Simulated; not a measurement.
# Monolayer W2CO2 (M2XT2-fcc type, a generated structure): relaxation and tunnelling images

Aim: relax monolayer W2CO2 (M2XT2-fcc type, a generated structure), then simulate its STM images at several biases.

Program: an electronic-structure code. Level of theory: DFT PBE+D3(BJ), scalar-relativistic, plane waves, PAW. These are calculated values, not measurements.

## 1. The starting structure

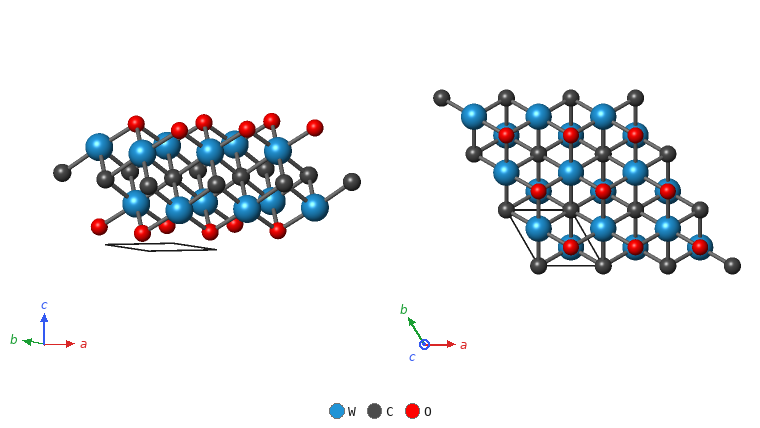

The starting structure, seen from the side (left, normal up) and from above (right) (tungsten blue, carbon dark grey, oxygen red; 3×3 surface cells (two deep in side views), with atoms on the cell's edges repeated; the outline under the slab is one cell, and the vacuum is left out).

Structure file:

```cif
data_structure
_symmetry_space_group_name_H-M 'P 1'
_symmetry_Int_Tables_number 1
_cell_length_a 3.1496
_cell_length_b 3.1496
_cell_length_c 24.8358
_cell_angle_alpha 90.000
_cell_angle_beta 90.000
_cell_angle_gamma 120.000
_cell_volume 213.36
loop_
_atom_site_label
_atom_site_type_symbol
_atom_site_fract_x
_atom_site_fract_y
_atom_site_fract_z
_atom_site_occupancy
W1 W 0.33333 0.66667 0.55114 1
W2 W 0.66667 0.33333 0.44886 1
C1 C 0.00000 0.00000 0.50000 1
O1 O 0.66667 0.33333 0.59736 1
O2 O 0.33333 0.66667 0.40264 1
```

Free-standing sheet.

## 2. Relaxing the sheet and its cell in the plane

File input.yaml:

```yaml
crystal:
  lattice:
    - [3.14956, 0.0, 0.0]
    - [-1.57478, 2.72759897, 0.0]
    - [0.0, 0.0, 24.8358114302]
  atoms:
    - { symbol: W, position: [0.33333333, 0.66666667, 0.5511365978] }
    - { symbol: W, position: [0.66666667, 0.33333333, 0.4488634022] }
    - { symbol: C, position: [0.0, 0.0, 0.5] }
    - { symbol: O, position: [0.66666667, 0.33333333, 0.5973556158] }
    - { symbol: O, position: [0.33333333, 0.66666667, 0.4026443842] }
basis:
  ecutwfc: 420
  fft_grid_basis: typed
kpoints:
  mp_grid: { grid: [12, 12, 1] }
hamiltonian:
  xc: pbe
  dispersion: d3bj
scf:
  occupations: { method: gaussian, width: 0.05 }
output:
  forces: true
  eigenvalues: true
  stress: true
efield:
  axis: 3
  dipole_correction: true
  ramp_width: 0.04
relax:
  adjacent_minimum: "off"
  f_tol: 0.02
  max_steps: 60
  cell: { fix: [c, alpha, beta], stress_tol: 0.05 }
```

Started as:

```console
$ dft run input.yaml --threads 1 --pin off --max-ram 2211MiB --backend cpu --events-out ev --progress --plain --runs-dir out
```

Log:

```text
Warning: RAYON_NUM_THREADS=1 ignored (pool sized by the plan → 1); use --threads N
Engine: dft, x86_64-unknown-linux-gnu
Pseudopotentials: kind: paw
Pseudopotential: W, paw, valence charge 14, recommended cutoff 420 eV (normal), W.paw
Pseudopotential: C, paw, valence charge 4, recommended cutoff 420 eV (normal), C.paw
Pseudopotential: O, paw, valence charge 6, recommended cutoff 420 eV (normal), O.paw
Functional definition: PBE
  parameter kappa = 0.804
  parameter beta = 0.06672455060314922
  exchange = pbe_x(kappa = kappa, mu = beta*pi^2/3)
  correlation = pbe_c(beta = beta)
Crystal: 5 atoms, lattice volume = 213.358 Å³
Basis set: ecut = 420 eV, 4127 PW (Γ), exchange–correlation on 48×48×360 points (8 copies of the dense FFT grid, shifted against one another)
Bands: 27, of which v1, the nominal top of the filled ones, is band 22 counted from 1 (21 counted from 0)
Symmetry: 6 space group operations
k-points: 19 of 144 (time reversal used)
Non-local potential: W, projectors of the file, l = 0: 3, l = 1: 2, l = 2: 2, l = 3: 1
Non-local potential: C, projectors of the file, l = 0: 2, l = 1: 2, l = 2: 1
Non-local potential: O, projectors of the file, l = 0: 2, l = 1: 2, l = 2: 1
PAW form: soft (Blöchl's): semilocal exchange-correlation on the pseudo side does not see the compensation charge
PAW one-centre angular grid: W, 590 points (default); XC on 64 Gauss nodes
PAW one-centre angular grid: C, 110 points (default); XC on 64 Gauss nodes
PAW one-centre angular grid: O, 110 points (default); XC on 64 Gauss nodes
Initial density: superposition of atomic densities (neutral atoms: chi_scale 0, normalization atom), corrected by the library's trained network
Initial wavefunctions: pseudopotential atomic-orbital guess
Functional: x = pbe(κ = 0.804, μ = 0.2195149727645171), c = pbe(β = 0.06672455060314922)
SCF iter   1: F=—  HF=-22155.084124 eV  |F-HF|=—  |Δ(HF+E_count)|=         —  Δρ=5.02e-3  dr2=7.82e-2  ethr=1.77e-3  p=0.000 e·Å  D=1.46e-13 V/Å  ΔV_dip=-0.00 eV  dr2_dipole=2.66e-8  V_vac-E_F(+/−)=6.04/6.04 eV  ⟨swp⟩=9.5  Hψ=2999  notcnv=0
efield: sawtooth ramp at fractional position 0.9800 (placed from the atoms, in the widest stretch of the axis that holds none; the zero of the levels goes with the place), width 0.0400; the density the first Hamiltonian is built on has a dipole p = 0.000 e·Å; the dipole correction subtracts the counter field D = 1.46e-13 V/Å, which shifts the + side's vacuum level by -0.00 eV against the − side's; the planar-averaged density in the ramp window peaks in size at 2.7e-6 e/Å³
preconditioner: auto → LDOS  [metal: Δε(μ)=0.050 eV  Ē_g=8.673 eV  σ=0.050 eV  W_gap=0.45  n_scr=16 (ndim 8)  ℏωp=13.5 eV  f_vac=0.701  D(μ)=3.35/eV (n_scr^D=12)  β→1.0]
SCF iter   2: F=—  HF=-22155.076134 eV  |F-HF|=—  |Δ(HF+E_count)|=   7.99e-3  Δρ=3.04e-3  dr2=2.12e-2  ethr=1.78e-4  p=-0.000 e·Å  D=-9.07e-7 V/Å  ΔV_dip=0.00 eV  dr2_dipole=7.17e-10  V_vac-E_F(+/−)=5.67/5.67 eV  ⟨swp⟩=3.3  Hψ=1108  notcnv=0  defer=9
SCF iter   3: F=—  HF=-22155.072575 eV  |F-HF|=—  |Δ(HF+E_count)|=   3.56e-3  Δρ=7.78e-4  dr2=1.12e-3  ethr=4.82e-5  p=0.000 e·Å  D=3.45e-6 V/Å  ΔV_dip=-0.00 eV  dr2_dipole=1.60e-8  V_vac-E_F(+/−)=5.74/5.74 eV  ⟨swp⟩=2.1  Hψ=857  notcnv=0  defer=9
SCF iter   4: F=—  HF=-22155.072441 eV  |F-HF|=—  |Δ(HF+E_count)|=   1.33e-4  Δρ=1.75e-4  dr2=6.75e-5  ethr=2.55e-6  p=0.000 e·Å  D=1.08e-6 V/Å  ΔV_dip=-0.00 eV  dr2_dipole=1.93e-9  V_vac-E_F(+/−)=5.72/5.72 eV  ⟨swp⟩=2.8  Hψ=939  notcnv=0  defer=9
SCF iter   5: F=—  HF=-22155.072364 eV  |F-HF|=—  |Δ(HF+E_count)|=   7.68e-5  Δρ=3.71e-5  dr2=2.09e-6  ethr=1.53e-7  p=0.000 e·Å  D=5.75e-7 V/Å  ΔV_dip=-0.00 eV  dr2_dipole=7.66e-10  V_vac-E_F(+/−)=5.72/5.72 eV  ⟨swp⟩=2.6  Hψ=885  notcnv=0  defer=9
SCF iter   6: F=—  HF=-22155.072370 eV  |F-HF|=—  |Δ(HF+E_count)|=   5.07e-6  Δρ=1.11e-5  dr2=1.69e-7  ethr=4.74e-9  p=0.000 e·Å  D=3.89e-8 V/Å  ΔV_dip=-0.00 eV  dr2_dipole=1.63e-10  V_vac-E_F(+/−)=5.72/5.72 eV  ⟨swp⟩=2.9  Hψ=1036  notcnv=0  defer=9
SCF iter   7: F=-22155.072370 eV  HF=-22155.072370 eV  |F-HF|=8.89e-8  |Δ(HF+E_count)|=   7.35e-7  Δρ=2.68e-6  dr2=1.32e-8  ethr=2.27e-10  p=-0.000 e·Å  D=-1.54e-8 V/Å  ΔV_dip=0.00 eV  dr2_dipole=4.58e-11  V_vac-E_F(+/−)=5.72/5.72 eV  ⟨swp⟩=10.0  Hψ=2597  notcnv=0
SCF 1 converged in 7 iterations: F = -22155.072370 eV  dr2 = 1.32e-8
relax step   1: F+E_penalty+E_count = -22155.07237036 eV  Δ(F+E_penalty+E_count) = +0.000e0 eV  max|allowed force component| = 2.122e0 eV/Å  Δτ_max = 0.0000 Å  P = -7.391 GPa  Ω = 213.358 Å³  fix = [c, alpha, beta]  reactions: c -7.448 GPa  (7 SCF iters, dr2 threshold 1.00e-7 eV, accepted)
[... from here on, the SCF cycles and remarks between the steps are left out ...]
relax step   2: F+E_penalty+E_count = -22155.86928638 eV  Δ(F+E_penalty+E_count) = -7.969e-1 eV  max|allowed force component| = 1.382e0 eV/Å  Δτ_max = 0.1974 Å  P = +3.372 GPa  Ω = 201.542 Å³  energy of the carried Pulay correction = +1.179e-2 eV  fix = [c, alpha, beta]  reactions: c +3.292 GPa  (7 SCF iters, dr2 threshold 5.00e-7 eV, accepted)
relax step   3: F+E_penalty+E_count = -22155.91272676 eV  Δ(F+E_penalty+E_count) = -4.344e-2 eV  max|allowed force component| = 1.137e0 eV/Å  Δτ_max = 0.0711 Å  P = -0.977 GPa  Ω = 205.019 Å³  energy of the carried Pulay correction = +8.250e-3 eV  fix = [c, alpha, beta]  reactions: c -2.302 GPa  (6 SCF iters, dr2 threshold 5.00e-7 eV, accepted)
relax step   4: F+E_penalty+E_count = -22155.96036291 eV  Δ(F+E_penalty+E_count) = -4.764e-2 eV  max|allowed force component| = 1.609e-1 eV/Å  Δτ_max = 0.0412 Å  P = +0.211 GPa  Ω = 205.529 Å³  energy of the carried Pulay correction = +7.735e-3 eV  fix = [c, alpha, beta]  reactions: c +0.007 GPa  (5 SCF iters, dr2 threshold 5.00e-7 eV, accepted)
relax step   5: F+E_penalty+E_count = -22155.96016546 eV  Δ(F+E_penalty+E_count) = +1.975e-4 eV  max|allowed force component| = 4.640e-2 eV/Å  Δτ_max = 0.0123 Å  P = -0.080 GPa  Ω = 206.880 Å³  energy of the carried Pulay correction = +6.380e-3 eV  fix = [c, alpha, beta]  reactions: c +0.090 GPa  (5 SCF iters, dr2 threshold 5.00e-7 eV, accepted)
relax step   6: F+E_penalty+E_count = -22155.96107904 eV  Δ(F+E_penalty+E_count) = -9.136e-4 eV  max|allowed force component| = 1.695e-3 eV/Å  Δτ_max = 0.0049 Å  P = -0.007 GPa  Ω = 206.411 Å³  energy of the carried Pulay correction = +6.850e-3 eV  fix = [c, alpha, beta]  reactions: c +0.015 GPa  (4 SCF iters, dr2 threshold 1.35e-7 eV, accepted)
relax step   7: F+E_penalty+E_count = -22155.95540711 eV  Δ(F+E_penalty+E_count) = +5.672e-3 eV  max|allowed force component| = 2.087e-3 eV/Å  Δτ_max = 0.0000 Å  P = -0.051 GPa  Ω = 206.411 Å³  fix = [c, alpha, beta]  reactions: c -0.011 GPa  stress off target by 7.07e-2 GPa on what of the cell is left free  SCF on the basis re-selected at this cell (its energy is not comparable with the rows above)  (6 SCF iters)
relax step   8: F+E_penalty+E_count = -22155.95560676 eV  Δ(F+E_penalty+E_count) = -1.996e-4 eV  max|allowed force component| = 8.387e-4 eV/Å  Δτ_max = 0.0006 Å  P = -0.000 GPa  Ω = 206.246 Å³  energy of the carried Pulay correction = +1.649e-4 eV  fix = [c, alpha, beta]  reactions: c -0.003 GPa  (4 SCF iters, dr2 threshold 1.25e-8 eV, accepted)
relax step   9: F+E_penalty+E_count = -22155.95546884 eV  Δ(F+E_penalty+E_count) = +1.379e-4 eV  max|allowed force component| = 7.924e-4 eV/Å  Δτ_max = 0.0000 Å  P = -0.001 GPa  Ω = 206.246 Å³  fix = [c, alpha, beta]  reactions: c -0.003 GPa  stress off target by 1.65e-4 GPa on what of the cell is left free  SCF on the basis re-selected at this cell (its energy is not comparable with the rows above)  (5 SCF iters)
basis re-selected at this cell: Δ(F+E_penalty+E_count) = +1.379e-4 eV, ΔP = -0.001 GPa vs the last step (what re-selecting the basis moved, of the pressure what is left beyond the Pulay correction that the steps carried, after the strain that the cell walked since its last selection, with what the two solves' SCF thresholds leave and, on support functions, any second-order correction that the steps lacked; it is no measure of the basis error at this ecutwfc). This SCF's stress stands 1.65e-4 GPa from its target on what of the cell is left free (relax.cell.stress_tol is 5.00e-2 GPa) and its largest allowed force component is 7.92e-4 eV/Å (relax.f_tol is 2.00e-2 eV/Å): within both
SCF converged after 5 iterations
Free energy (F): -22155.955469 eV
Harris-Foulkes:  -22155.955469 eV  (|F-HF|=2.55e-11)
Internal energy: -22155.952575 eV  (E = F + TS)
E sigma→0 (E₀):  -22155.954022 eV
Entropy (-TS):   -0.002893 eV (-0.579 meV/atom)
Fermi energy:    0.282033 eV
Dipole field:    D = -0.000000 V/Å  (p = -0.000000 e·Å, saw-weighted, corrected)
Work function:   Φ+ = 5.7671 eV   Φ− = 5.7671 eV
Levels:          The Fermi level and band energies are counted from a zero that moves with the ramp; work functions are not
--- Per-component energies (eV) ---
  E_band       = -988.831369
  E_kinetic    = 1343.527482
  E_local      = -55905.406106  (includes V_loc(G=0)·N_el)
  E_nonlocal   = 121.924489
  E_hartree    = 27252.229696
  E_xc         = -730.508056
  E_vxc        = -726.714131  (∫ρ·V_xc dr)
  E_paw        = -17539.074538  (= ΣΔE_a)
  E_vpaw       = -326.627019  (= ΣTr[D̂ρ^β])
  E_aug_tail   = 0.004707  (compensation charges beyond the density's cutoff)
  E_efield     = 0.000000  (sawtooth field / dipole correction)
  E_vefield    = 0.000000  (∫n·V_field dr)
  E_ewald      = 23302.519602
  E_disp       = -1.169852  (pairwise vdW)
  E_smearing   = -0.002893  (= −TS)
  E_closure    = -0.000000  (closes the sum)
  Σ components = -22155.955469   (vs F -22155.955469, Δ=0.00e0)
--- Forces (eV/Å), atoms counted from 1 ---
  atom   1  W      0.00000000     0.00000000    -0.00079234
  atom   2  W      0.00000000     0.00000000     0.00079233
  atom   3  C      0.00000000     0.00000000     0.00000000
  atom   4  O      0.00000000    -0.00000000     0.00049831
  atom   5  O      0.00000000     0.00000000    -0.00049821
  max |Σ_I F_I| component: 9.95e-8 eV/Å
--- Stress (GPa, compression-positive) ---
       -0.000165       0.000000       0.000000
        0.000000      -0.000165       0.000000
       -0.000000       0.000000      -0.003088
  P = ⅓ Tr σ = -0.0011 GPa (-0.011 kbar)
--- Band table (eV; the first three rows and the last of 19) ---
  k-point 0: bands = ["-75.5001", "-75.4405", "-40.1033", "-39.5942", "-39.5942", "-39.5070", "-39.4924", "-39.4924", "-19.6490", "-19.3875", "-13.7228", "-8.6898", "-7.3588", "-7.3588", "-5.3825", "-5.3825", "-4.9570", "-2.7744", "-2.6603", "-2.6603", "-2.3970", "-2.3970", "-0.6278", "0.8771", "0.8771", "1.6457", "2.2852"]
[... 3 lines left out ...]
--- Relaxed structure (7 steps of the walk, 7 accepted, 2 SCFs on fresh bases) ---
  F+E_penalty+E_count = -22155.95546884 eV   max|allowed force component| = 7.924e-4 eV/Å   (the final SCF, on the basis selected at the relaxed cell)
  cell:  # Å, volume = 206.2462 Å³
    - [3.096624088173931, 5.4140157369802805e-34, -3.112446029389389e-128]
    - [-1.5483120440869655, 2.6817551263294477, -3.8225954896986864e-128]
    - [-2.4543149736192475e-127, -4.8976159451395455e-127, 24.8358114302]
  atoms:
    - { symbol: W, position: [0.33333333333333337, 0.6666666666666667, 0.5444917286589086] }
    - { symbol: W, position: [0.6666666666666666, 0.33333333333333337, 0.4555082713820539] }
    - { symbol: C, position: [-1.1696042959694707e-34, 1.8829062632813766e-35, 0.4999999999467643] }
    - { symbol: O, position: [0.6666666666666666, 0.33333333333333337, 0.5903356929577175] }
    - { symbol: O, position: [0.33333333333333337, 0.6666666666666667, 0.40966430705455525] }
```

Run time: 89 s. Hardware: 1 thread of Intel Xeon Platinum 8488C (Sapphire Rapids), shared host; peak memory 0.56 GiB.

Step by step:

```csv
step,E - E(step 1) (eV/cell),largest force component (eV/Å)
1,0.0000,2.1224
2,-0.7969,1.3821
3,-0.8404,1.1374
4,-0.8880,0.1609
5,-0.8878,0.0464
6,-0.8887,0.0017
7,-0.8830,0.0021
8,-0.8832,0.0008
9,-0.8831,0.0008
```

Step 1 is the start. Steps 7, 9 each repeat the geometry before them on a plane-wave basis chosen anew, so the energy can jump there without any move.

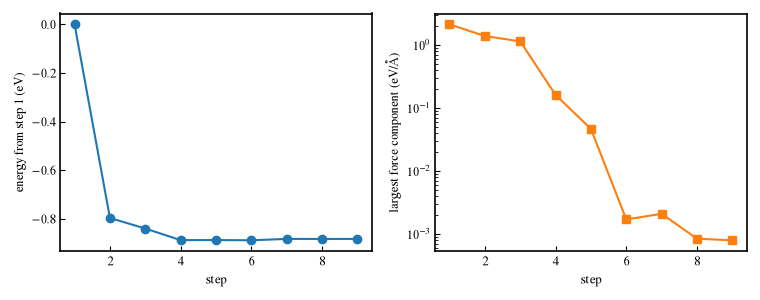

Energy and largest force along the relaxation.

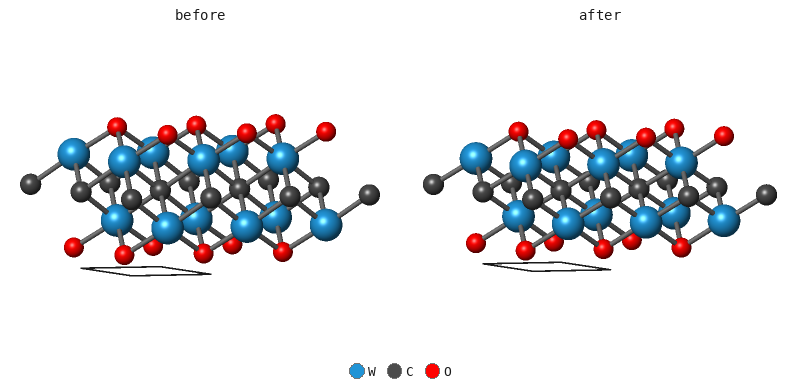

Before and after, at one scale.

|  | before | after | change |
| --- | --- | --- | --- |
| a (Å) | 3.150 | 3.097 | -1.7 % |
| b (Å) | 3.150 | 3.097 | -1.7 % |
| γ (°) | 120.00 | 120.00 | -0.0 % |
| thickness between outer atoms (Å) | 4.836 | 4.487 | -7.2 % |

The cell repeats along c, and a dipole correction in the vacuum removes the field between the copies.

This gives work function 5.77 eV.

## 3. The cell for the images

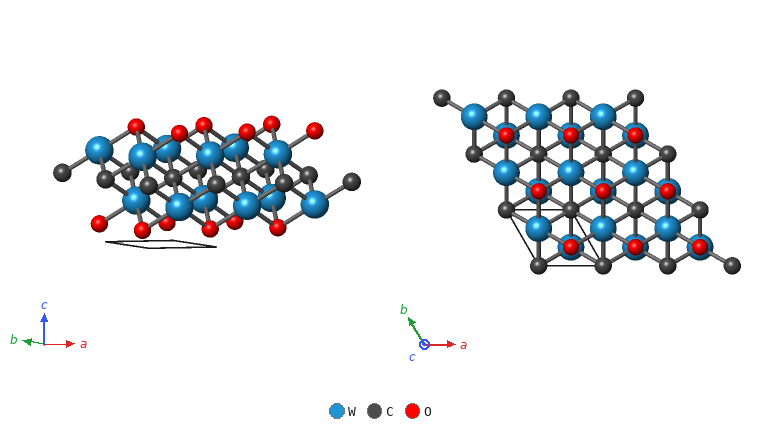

Clean surface before relaxation, seen from the side (left, normal up) and from above (right); tungsten blue, carbon dark grey, oxygen red. 3×3 surface cells are drawn (two deep in side views), with atoms on the cell's edges repeated; the outline under the slab is one cell, and the vacuum is left out.

[end of part 1 of 3]
